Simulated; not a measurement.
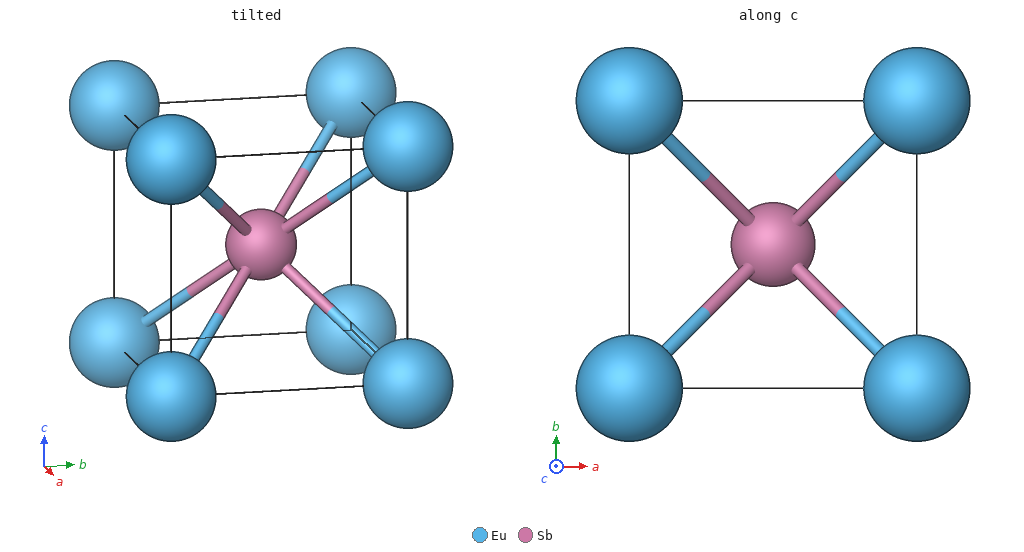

Ball-and-stick representation of a periodic structure, projected slightly off an axis and along the c axis. Lines trace the edges of the conventional unit cell.

EuSb, caesium chloride (CsCl, B2) type, space group Pm-3m (No. 221), a = 3.934 Å, b = 3.934 Å, c = 3.934 Å, α = 90.00°, β = 90.00°, γ = 90.00°. The structure comes from a structure type filled with these elements by a generator (whether the compound takes this form wasn't checked). Earlier steps of the study may have refined or changed the cell and positions. It was run through an electronic-structure code as a DFT input.

This one geometry was computed with an electronic-structure code (DFT, plane waves, PAW) at four levels of theory: LDA, PBE, PBEsol and r2SCAN.

> Which level gives the highest pressure at this volume, and what does that say about its equilibrium volume?

Highest: PBE (0.0 GPa) and r2SCAN (0.0 GPa), which points to the largest equilibrium volume. Lowest, with the smallest volume: LDA (-4.3 GPa). Levels within 0.5 GPa of each other can't be told apart.

> How does the band gap change with the level of theory?

All levels give a metal.

> Collect the results in a table.

| level | cutoff (eV) | k-mesh of the run's cell | gap (eV) | pressure (GPa) | absolute moment (μB/atom) |
| --- | --- | --- | --- | --- | --- |
| LDA | 420 | 10×10×5 | metal | -4.3 | 3.52 |
| PBE | 420 | 10×10×5 | metal | 0.0 | 3.54 |
| PBEsol | 420 | 10×10×5 | metal | -2.6 | 3.54 |
| r2SCAN | 500 | 10×10×5 | metal | 0.0 | 3.58 |

Gaps are taken on the k-mesh, the band path or extra points of each run.

Cost: 4 timed runs behind this (inputs of 4 atoms) needed 34 s to 2.4 min of wall time each, on 2 threads of Arm Neoverse V1. Among them: PBEsol single point, 34 s; LDA single point, 37 s; r2SCAN single point, 79 s. Launch command: `dft run input.yaml --threads 2 --pin off --max-ram 2662MiB --backend cpu --events-out ev --progress --plain --runs-dir out`. The times give a sense of scale, and aren't a controlled comparison. The hosts were shared with other jobs. The program was a development build.
